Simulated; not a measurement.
CH$_{5}$Cl$_{2}$InO: geometry relaxation (part 1 of 2)

System: CH$_{5}$Cl$_{2}$InO.
Method: RKS B3LYP-D4/def2-SVP.

The input holds or restrains some coordinates. It belongs to a series of runs on one base structure; here: pulled along the bonds that form and break, towards end B. Figures and captions count atoms from 1; the log counts them from 0 in places.

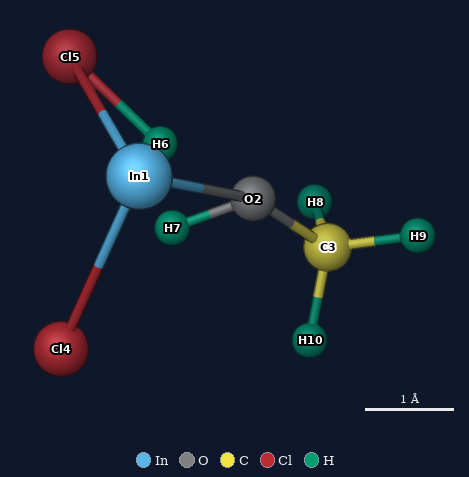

Figure 1. The structure as given in the input (ball-and-stick view, seen at a tilt; atoms are numbered from 1 in the order of the input). Sticks mark near contacts. Bond lengths as drawn: Cl–H 1.44 Å, Cl–In 2.59 to 2.91 Å, C–H 1.09 Å, C–O 1.44 Å, H–O 0.99 Å and In–O 2.44 Å.

The input:
```yaml
crystal:
  periodic: [false, false, false]
  atoms:
    - { symbol: In, position_ang: [-1.4243, 1.7066, 1.3041] }
    - { symbol: O, position_ang: [0.009, -0.0954, 0.5023] }
    - { symbol: C, position_ang: [0.4492, -1.365, -0.0046] }
    - { symbol: Cl, position_ang: [-2.0104, 1.0744, -1.1435] }
    - { symbol: Cl, position_ang: [1.0771, 2.3019, -0.0582] }
    - { symbol: H, position_ang: [0.5163, 0.9794, 0.0148] }
    - { symbol: H, position_ang: [-0.2978, 0.4705, -0.2524] }
    - { symbol: H, position_ang: [1.4402, -1.2734, -0.4557] }
    - { symbol: H, position_ang: [0.5002, -2.0562, 0.8362] }
    - { symbol: H, position_ang: [-0.2595, -1.7429, -0.7429] }
basis:
  gaussian: { orbitals: def2-SVP }
hamiltonian:
  xc: b3lyp
  dispersion: d4
relax:
  f_tol: 0.15
  max_steps: 25
  restrain:
    - { distance: [0, 6], at: 1.73, k: 30.0 }
    - { distance: [5, 1], at: 0.97, k: 30.0 }
    - { distance: [0, 1], at: 3.38, k: 30.0 }
    - { distance: [5, 6], at: 1.92, k: 30.0 }
```

Run on 2 threads of Arm Neoverse V2, 24 GiB of memory available, shared host.

Run as:
```bash
dft run input.yaml --threads 2 --pin off --max-ram 3072MiB --backend cpu --events-out ev --progress --plain --runs-dir out
```

Output:
```
The last accepted step is kept in [file] (removed where the run ends without a failure and the disk answers)
Engine: dft, aarch64-unknown-linux-gnu
Functional definition: B3LYP
  parameter a0 = 0.2
  parameter ax = 0.72
  parameter ac = 0.81
  exchange = (1 - a0 - ax)*slater_x + ax*b88_x + a0*exact_x
  correlation = (1 - ac)*vwn_rpa_c + ac*lyp_c
1296 factors; integrals over basis functions are off by at most 2.5e-4 eV
mean field evaluation 1: about -33374.0255 eV, gradient 4.1e1 eV
mean field evaluation 2: about -33371.2275 eV, gradient 5.6e1 eV
mean field evaluation 4: about -33377.6146 eV, gradient 2.5e0 eV
mean field evaluation 8: about -33377.6572 eV, gradient 1.6e-1 eV
mean field evaluation 16: about -33377.6572 eV, gradient 5.9e-6 eV
mean field -33377.65721855 eV, -1226.6062785930 hartree, gradient 6.2e-6 eV, S^2 0.000000; 0 other end points of the search recorded, 0 dependent functions left out
the calculation of the forces begins
reference -33377.65748170 eV, -1226.6062882638 hartree; 37, 37 occupied and 78, 78 virtual orbitals, 1296 factors
relax step   1: F+E_penalty+E_count = -33378.11681230 eV  Δ(F+E_penalty+E_count) = +0.000e0 eV  max|allowed force component| = 4.318e0 eV/Å  E_restraint = 32.19733983 eV  max|allowed force component, restraints' pulls added| = 3.436e1 eV/Å  Δτ_max = 0.0000 Å  (28 SCF iters, accepted)
  distance In 0 - H 6 = 2.2847 Å
  distance H 5 - O 1 = 1.2846 Å
  distance In 0 - O 1 = 2.4381 Å
  distance H 5 - H 6 = 0.9966 Å
these checks for a lower state are left out or cut short: starts, cluster_reference, orbital_swaps, neighbouring_geometries, increment
1296 factors; integrals over basis functions are off by at most 4.7e-4 eV
mean field -33378.54813027 eV, -1226.6390189949 hartree, gradient 1.7e-5 eV, S^2 0.000000; 0 other end points of the search recorded, 0 dependent functions left out
[... from here on the field's lines of each further geometry are left out, up to the last ...]
relax step   2: F+E_penalty+E_count = -33379.00194434 eV  Δ(F+E_penalty+E_count) = -8.851e-1 eV  max|allowed force component| = 2.629e0 eV/Å  E_restraint = 19.92733007 eV  max|allowed force component, restraints' pulls added| = 2.421e1 eV/Å  Δτ_max = 0.1949 Å  (35 SCF iters, accepted)
relax step   3: F+E_penalty+E_count = -33378.84484742 eV  Δ(F+E_penalty+E_count) = +1.571e-1 eV  max|allowed force component| = 4.734e0 eV/Å  E_restraint = 11.15514959 eV  max|allowed force component, restraints' pulls added| = 1.479e1 eV/Å  Δτ_max = 0.1949 Å  (30 SCF iters, accepted)
relax step   4: F+E_penalty+E_count = -33378.23756163 eV  Δ(F+E_penalty+E_count) = +6.073e-1 eV  max|allowed force component| = 4.699e0 eV/Å  E_restraint = 5.14844498 eV  max|allowed force component, restraints' pulls added| = 7.306e0 eV/Å  Δτ_max = 0.1949 Å  (30 SCF iters, accepted)
relax step   5: F+E_penalty+E_count = -33377.44499921 eV  Δ(F+E_penalty+E_count) = +7.926e-1 eV  max|allowed force component| = 4.496e0 eV/Å  E_restraint = 1.59364572 eV  max|allowed force component, restraints' pulls added| = 2.755e0 eV/Å  Δτ_max = 0.1949 Å  (31 SCF iters, accepted)
relax step   6: F+E_penalty+E_count = -33377.53109628 eV  Δ(F+E_penalty+E_count) = -8.610e-2 eV  max|allowed force component| = 3.149e0 eV/Å  E_restraint = 0.53658472 eV  max|allowed force component, restraints' pulls added| = 2.390e0 eV/Å  Δτ_max = 0.1947 Å  (30 SCF iters, accepted)
relax step   7: F+E_penalty+E_count = -33378.07442734 eV  Δ(F+E_penalty+E_count) = -5.433e-1 eV  max|allowed force component| = 2.886e0 eV/Å  E_restraint = 0.35069150 eV  max|allowed force component, restraints' pulls added| = 1.844e0 eV/Å  Δτ_max = 0.1948 Å  (29 SCF iters, accepted)
relax step   8: F+E_penalty+E_count = -33378.38425797 eV  Δ(F+E_penalty+E_count) = -3.098e-1 eV  max|allowed force component| = 2.538e0 eV/Å  E_restraint = 0.31492209 eV  max|allowed force component, restraints' pulls added| = 1.630e0 eV/Å  Δτ_max = 0.2000 Å  (28 SCF iters, accepted)
relax step   9: F+E_penalty+E_count = -33378.64194856 eV  Δ(F+E_penalty+E_count) = -2.577e-1 eV  max|allowed force component| = 2.361e0 eV/Å  E_restraint = 0.29726903 eV  max|allowed force component, restraints' pulls added| = 2.026e0 eV/Å  Δτ_max = 0.1930 Å  (34 SCF iters, accepted)
relax step  10: F+E_penalty+E_count = -33378.73210366 eV  Δ(F+E_penalty+E_count) = -9.016e-2 eV  max|allowed force component| = 2.168e0 eV/Å  E_restraint = 0.23952297 eV  max|allowed force component, restraints' pulls added| = 1.153e0 eV/Å  Δτ_max = 0.2000 Å  (29 SCF iters, accepted)
relax step  11: F+E_penalty+E_count = -33378.72404127 eV  Δ(F+E_penalty+E_count) = +8.062e-3 eV  max|allowed force component| = 2.291e0 eV/Å  E_restraint = 0.14099515 eV  max|allowed force component, restraints' pulls added| = 3.999e-1 eV/Å  Δτ_max = 0.1985 Å  (29 SCF iters, accepted)
relax step  12: F+E_penalty+E_count = -33378.77026535 eV  Δ(F+E_penalty+E_count) = -4.622e-2 eV  max|allowed force component| = 2.316e0 eV/Å  E_restraint = 0.16523490 eV  max|allowed force component, restraints' pulls added| = 1.887e-1 eV/Å  Δτ_max = 0.1996 Å  (28 SCF iters, accepted)
relax step  13: F+E_penalty+E_count = -33378.77589618 eV  Δ(F+E_penalty+E_count) = -5.631e-3 eV  max|allowed force component| = 2.293e0 eV/Å  E_restraint = 0.16639716 eV  max|allowed force component, restraints' pulls added| = 3.916e-1 eV/Å  Δτ_max = 0.0570 Å  (29 SCF iters, accepted)
the calculation of the forces begins
reference -33378.38299545 eV, -1226.6329504022 hartree; 37, 37 occupied and 78, 78 virtual orbitals, 1297 factors
relax step  14: F+E_penalty+E_count = -33378.79179391 eV  Δ(F+E_penalty+E_count) = -1.590e-2 eV  max|allowed force component| = 2.286e0 eV/Å  E_restraint = 0.17723144 eV  max|allowed force component, restraints' pulls added| = 1.267e-1 eV/Å  Δτ_max = 0.0580 Å  (29 SCF iters, accepted)
  distance In 0 - H 6 = 1.8356 Å
  distance H 5 - O 1 = 0.9719 Å
  distance In 0 - O 1 = 3.3661 Å
  distance H 5 - H 6 = 1.9418 Å
1297 factors; integrals over basis functions are off by at most 9.7e-4 eV
mean field evaluation 128: about -33378.3827 eV, gradient 1.4e-4 eV
```

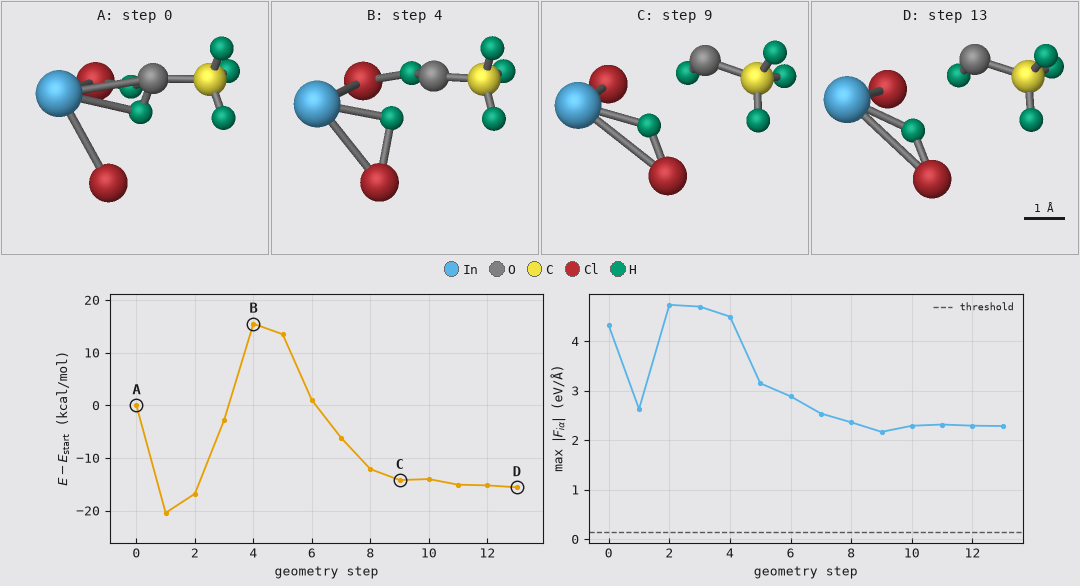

Figure 2. Frames of the restrained relaxation (ball-and-stick view, seen at a tilt) above the curves, on which the letters mark them (the first geometry is step 0 here and step 1 in the log).

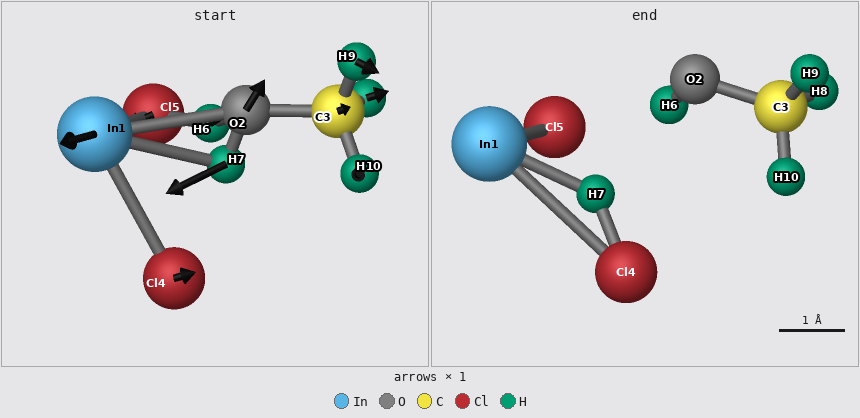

Figure 3. Before (left) and after (right) the restrained relaxation, at one scale (ball-and-stick view, seen at a tilt). The black arrows give the displacements, at true length. Over 13 geometry steps the energy falls by 15.6 kcal/mol. Largest force component: 4.3 eV/Å at the start, 2.3 eV/Å at the end. H7 moves most after the best rigid fit: 1.09 Å. Largest moves by element: H 1.09 Å, In 0.74 Å, O 0.57 Å, Cl 0.49 Å, C 0.22 Å. Among the contacts that change: O2–H7 0.992 → 2.368 Å, In1–O2 2.438 → 3.366 Å, Cl5–H6 1.438 → 2.317 Å, Cl4–H7 2.023 → 1.346 Å. New bonds form: Cl4–H7 (2.02 → 1.35 Å), O2–H6 (1.28 → 0.97 Å). Bonds break: Cl5–H6 (1.44 → 2.32 Å), O2–H7 (0.99 → 2.37 Å). Among the angles that change: Cl4–In1–H7 48.5° → 19.5°, Cl5–In1–H7 50.8° → 67.4°, C3–O2–H6 119.0° → 109.8°. (Atoms are counted from 1 in the order of the input.)

```
mean field -33378.38273071 eV, -1226.6329406732 hartree, gradient 1.8e-5 eV, S^2 0.000000; 1 other end points of the search recorded, 0 dependent functions left out
the calculation of the forces begins
reference -33378.38299545 eV, -1226.6329504022 hartree; 37, 37 occupied and 78, 78 virtual orbitals, 1297 factors
Total energy: -33378.79205865 eV, -1226.6479831976 hartree
Atom 0 at    -1.403885     2.380620     1.241729 Å, force    -0.187802     1.771830     2.128487 eV/Å
Atom 1 at     0.494165    -0.350784     0.724586 Å, force    -0.239125     0.182931     0.139665 eV/Å
Atom 2 at     0.647029    -1.502908    -0.074674 Å, force    -0.010159     0.063600    -0.029072 eV/Å
Atom 3 at    -1.966755     0.659869    -1.061276 Å, force    -0.019619    -0.027994     0.023393 eV/Å
Atom 4 at     0.709020     2.744969    -0.091587 Å, force     0.007571    -0.029755     0.021054 eV/Å
Atom 5 at     0.625036     0.445853     0.183422 Å, force     0.551758    -0.054603    -0.013028 eV/Å
Atom 6 at    -1.175307     1.124933    -0.077481 Å, force    -0.085787    -1.887826    -2.285673 eV/Å
Atom 7 at     1.640196    -1.540167    -0.561581 Å, force    -0.017882    -0.018153     0.002882 eV/Å
Atom 8 at     0.558390    -2.384619     0.578441 Å, force    -0.011257     0.016658     0.004154 eV/Å
Atom 9 at    -0.127889    -1.577866    -0.861477 Å, force     0.012303    -0.016688     0.008136 eV/Å
Dipole moment:    -0.477610    -0.071342     0.150390 e Å
```

Trajectory as extended XYZ (Å, eV, eV/Å), 14 frames, from step=1 to step=14:
```
10
Properties=species:S:1:pos:R:3:forces:R:3 step=1 energy=-33378.11681
In   -1.4243    1.7066    1.3041   -1.4688   1.1599   1.2244
O     0.0090   -0.0954    0.5023    0.5065  -1.9033   0.5371
C     0.4492   -1.3650   -0.0046   -0.0126  -0.0681  -0.0412
Cl   -2.0104    1.0744   -1.1435   -0.0353   0.0146  -0.1578
Cl    1.0771    2.3019   -0.0582    0.2343   0.2096  -0.2795
H     0.5163    0.9794    0.0148    4.3183   2.7830   0.8718
H    -0.2978    0.4705   -0.2524   -3.5262  -2.1964  -2.1383
H     1.4402   -1.2734   -0.4557    0.2502   0.0886  -0.0931
H     0.5002   -2.0562    0.8362   -0.0074  -0.0736   0.2635
H    -0.2595   -1.7429   -0.7429   -0.2590  -0.0143  -0.1870
```

Cost: the B3LYP-D4/def2-SVP relaxation behind this (10 atoms in its input) took 53 s of wall time on 2 threads of Arm Neoverse V2. The machine was shared, and the program was a development build.
